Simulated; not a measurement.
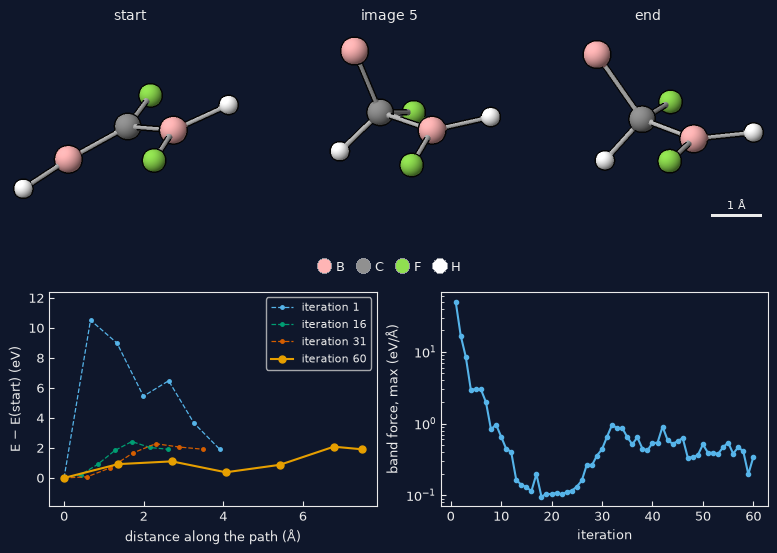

A nudged-elastic-band calculation for CH2B2F2. Images are numbered from 0 (start) to 6 (end). The plot follows the band through its iterations. A ball-and-stick model, seen from a free direction.

The calculation used RKS PBE-D4/def2-SVP.

The input:
```yaml
crystal:
  periodic: [false, false, false]
  atoms:
    - { symbol: B, position_ang: [0.659082, -0.238994, 1.210504] }
    - { symbol: C, position_ang: [-0.522096, -0.297941, 0.447993] }
    - { symbol: F, position_ang: [-1.781643, -0.716671, 0.664653] }
    - { symbol: B, position_ang: [-0.161488, 0.282287, -0.94323] }
    - { symbol: F, position_ang: [1.07828, 0.722383, -1.238463] }
    - { symbol: H, position_ang: [1.755824, -0.094628, 1.660142] }
    - { symbol: H, position_ang: [-1.027958, 0.343575, -1.801599] }
basis:
  gaussian: { orbitals: def2-SVP }
hamiltonian:
  xc: pbe
  dispersion: d4
neb:
  order_check: false
  images: 5
  f_tol: 0.05
  max_iterations: 60
  final_atoms:
    - { symbol: B, position_ang: [0.04671027, 0.78061335, 1.75362654] }
    - { symbol: C, position_ang: [-0.00418334, -0.26994641, 0.54830992] }
    - { symbol: F, position_ang: [-1.19108533, -0.94766517, 0.89821839] }
    - { symbol: B, position_ang: [0.02859561, 0.27706304, -0.92186795] }
    - { symbol: F, position_ang: [1.16787511, 0.82289211, -1.34603772] }
    - { symbol: H, position_ang: [0.88868315, -0.92619815, 0.7282859] }
    - { symbol: H, position_ang: [-0.93659449, 0.26325221, -1.66053508] }
  initial_path:
    images:
      - { positions_ang: [[0.659082, -0.238994, 1.210504], [-0.522096, -0.297941, 0.447993], [-1.781643, -0.716671, 0.664653], [-0.161488, 0.282287, -0.94323], [1.07828, 0.722383, -1.238463], [1.755824, -0.094628, 1.660142], [-1.027958, 0.343575, -1.801599]] }
      - { positions_ang: [[0.85158561, -0.1611805, 1.15779311], [-0.35497862, -0.2533044, 0.45512415], [-1.58673414, -0.69866043, 0.76001427], [-0.13836443, 0.29557203, -0.9627489], [1.0391533, 0.75653896, -1.3670681], [1.23932118, -0.25255843, 1.69292932], [-1.0499819, 0.31360376, -1.73604384]] }
      - { positions_ang: [[1.04408921, -0.083367, 1.10508221], [-0.18786125, -0.20866779, 0.46225531], [-1.39182528, -0.68064986, 0.85537553], [-0.11524085, 0.30885706, -0.9822678], [1.00002661, 0.79069492, -1.4956732], [0.72281836, -0.41048885, 1.72571663], [-1.0720058, 0.28363252, -1.67048869]] }
      - { positions_ang: [[1.23659282, -0.00555349, 1.05237132], [-0.02074387, -0.16403119, 0.46938646], [-1.19691641, -0.66263929, 0.9507368], [-0.09211728, 0.32214209, -1.0017867], [0.96089991, 0.82485088, -1.6242783], [0.20631554, -0.56841928, 1.75850395], [-1.0940297, 0.25366128, -1.60493353]] }
      - { positions_ang: [[0.8399653, 0.25650212, 1.28612306], [-0.01522369, -0.19933626, 0.49569428], [-1.19497272, -0.75764791, 0.93323067], [-0.05187965, 0.30711574, -0.97514712], [1.02989165, 0.82419796, -1.53153144], [0.43377141, -0.6876789, 1.41509793], [-1.0415513, 0.25685826, -1.62346738]] }
      - { positions_ang: [[0.44333779, 0.51855774, 1.5198748], [-0.00970351, -0.23464134, 0.5220021], [-1.19302902, -0.85265654, 0.91572453], [-0.01164202, 0.29208939, -0.94850753], [1.09888338, 0.82354504, -1.43878458], [0.66122728, -0.80693852, 1.07169192], [-0.98907289, 0.26005524, -1.64200123]] }
      - { positions_ang: [[0.04671027, 0.78061335, 1.75362654], [-0.00418334, -0.26994641, 0.54830992], [-1.19108533, -0.94766517, 0.89821839], [0.02859561, 0.27706304, -0.92186795], [1.16787511, 0.82289211, -1.34603772], [0.88868315, -0.92619815, 0.7282859], [-0.93659449, 0.26325221, -1.66053508]] }
```

Launched with:
```bash
dft run input.yaml --threads 1 --pin off --max-ram 2048MiB --backend cpu --events-out ev --progress --plain --runs-dir out
```

Did the band converge, and can the barrier be trusted?

Answer. The result isn't final. The band hadn't converged when the run stopped after 60 iterations. The largest component of the band force went from 50 to 0.34 eV/Å. The barrier read from it is provisional, though the highest image hardly moved in the last two iterations. The first iteration put the highest image at 10.52 eV. Forward barrier 2.08 eV, backward barrier 0.17 eV, with image 5 at the top; the reaction energy is +1.91 eV. The profile has 2 maxima (images 2, 5) with a dip at image 3 (+0.38 eV), which on an unconverged band is provisional.

The run took 9.1 min on 1 thread of Intel(R) Xeon(R) Platinum 8259CL CPU @ 2.50GHz (Skylake/Cascade Lake), with other jobs on the host, peak memory 0.18 GiB.
